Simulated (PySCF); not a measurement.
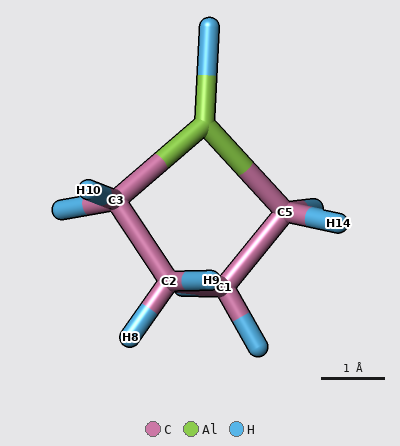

Figure 1. The structure as given in the input (stick view, seen at a tilt; atoms are numbered from 1 in the order of the input). Sticks mark near contacts. Bond lengths as drawn: Al–C 2.00 Å, Al–H 1.54 Å, C–C 1.54 to 1.55 Å and C–H 1.09 to 1.10 Å.

**Run report: C4H9Al, NMR shielding calculation**

The run: NMR shielding calculation of C4H9Al. Method and program: GIAO PBE0/6-311G** NMR shielding, non-relativistic, gas phase (PySCF 2.14.0).

The geometry comes from this level: GFN2-xTB. It belongs to a series of runs on one base structure; here: PBE0/6-311G**; conv 1e-06. Figures and captions count atoms from 1; the log counts them from 0 in places.

**Input file**
```
{"job": {"kind": "nmr", "xc": "PBE0", "basis": "6-311G**", "pop": true, "scf": {"conv": 1e-06}}, "charge": 0, "multiplicity": 1}
C      0.340352    -0.852252    -0.714895
C     -0.999158    -0.593135    -0.006075
C     -1.234847     0.922583     0.183167
Al     0.636913     1.398657     0.692891
C      1.517253    -0.301603     0.121674
H      0.453472    -1.923281    -0.906466
H      0.318425    -0.344724    -1.684237
H     -1.810850    -1.054857    -0.575645
H     -0.966724    -1.078250     0.974389
H     -2.060714     1.084252     0.883718
H     -1.572126     1.349548    -0.771183
H      1.220609     2.675603     1.328464
H      2.426966    -0.279104    -0.487355
H      1.729751    -1.003910     0.939387
```

The first line tells a small driver script what to run in PySCF; the rest is the geometry in Å.

Launch command:
```bash
OMP_NUM_THREADS=1 python <driver script> task.json out
```

**What the program printed**
```
final grid: 105072 points
cycle   1  E = -399.9188219818  dE =  3.080e-01  |g| = 5.002e-01  |ddm| = 2.760e+00
cycle   2  E = -399.8740617235  dE =  4.476e-02  |g| = 6.452e-01  |ddm| = 9.373e-01
cycle   3  E = -399.9873849630  dE = -1.133e-01  |g| = 3.967e-02  |ddm| = 5.677e-01
cycle   4  E = -399.9877604826  dE = -3.755e-04  |g| = 1.472e-02  |ddm| = 5.595e-02
cycle   5  E = -399.9878054299  dE = -4.495e-05  |g| = 4.382e-03  |ddm| = 1.615e-02
cycle   6  E = -399.9878101189  dE = -4.689e-06  |g| = 9.954e-04  |ddm| = 3.756e-03
cycle   7  E = -399.9878103571  dE = -2.381e-07  |g| = 1.753e-04  |ddm| = 1.013e-03
converged SCF energy = -399.9878103571

GIAO shielding tensors (ppm)
atom      isotropic    diamagn.    paramagn.     s11        s22        s33       span
  0 C      156.715     244.933     -88.219    146.259    153.360    170.526     24.267
  1 C      156.688     244.943     -88.255    146.173    153.363    170.528     24.356
  2 C      175.061     246.274     -71.212    160.912    171.417    192.855     31.943
  3 Al     245.967     793.535    -547.568    200.251    208.312    329.338    129.087
  4 C      175.015     246.261     -71.247    160.879    171.337    192.828     31.949
  5 H       29.463      30.434      -0.971     24.183     28.395     35.811     11.628
  6 H       31.021      31.145      -0.124     26.382     29.717     36.963     10.581
  7 H       29.463      30.440      -0.977     24.179     28.400     35.809     11.630
  8 H       31.021      31.146      -0.125     26.377     29.721     36.964     10.587
  9 H       30.992      29.636       1.357     26.264     29.191     37.522     11.257
 10 H       31.672      29.806       1.865     27.056     29.337     38.621     11.565
 11 H       25.812      28.365      -2.553     23.167     23.583     30.686      7.519
 12 H       30.993      29.636       1.357     26.267     29.191     37.520     11.252
 13 H       31.670      29.803       1.868     27.059     29.335     38.617     11.558
```

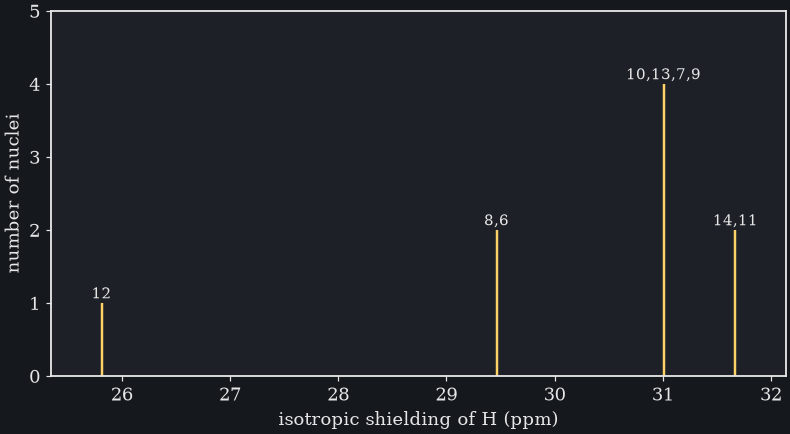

Figure 2. Isotropic shieldings of the hydrogen nuclei in this fixed geometry, labelled by atom number; shielding grows to the right, so chemical shift grows to the left. The least shielded is H12 (25.8 ppm), the most shielded H11 (31.7 ppm).

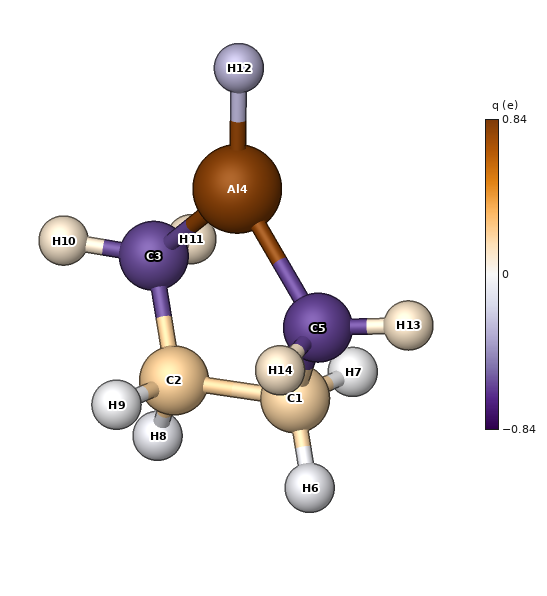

Figure 3. ESP-fitted charges, as the colour of each atom (ball-and-stick view, seen at a tilt; atoms are numbered from 1 in the order of the input). By element: C −0.61 to +0.22, Al +0.80 and H −0.30 to +0.12 e.

**Results in brief**

```json
{"quantity": "outcome", "value": "converged"}
{"quantity": "total energy", "value": "−399.987810 hartree"}
{"quantity": "HOMO", "value": "−7.02 eV"}
{"quantity": "LUMO", "value": "−1.07 eV"}
{"quantity": "dipole moment", "value": "0.27 D"}
{"quantity": "isotropic shielding, C", "value": "156.7 to 175.1 ppm"}
{"quantity": "isotropic shielding, Al", "value": "246.0 ppm"}
{"quantity": "isotropic shielding, H", "value": "25.8 to 31.7 ppm"}
{"quantity": "hardware", "value": "1 CPU thread, shared host"}
{"quantity": "wall time", "value": "14 s"}
{"quantity": "peak memory", "value": "0.71 GiB"}
```

**Notes**

Settings chosen away from the usual ones: PBE0/6-311G**; conv 1e-06.

Hardware used: one thread of Intel Xeon Platinum 8488C. The machine was shared with other jobs.
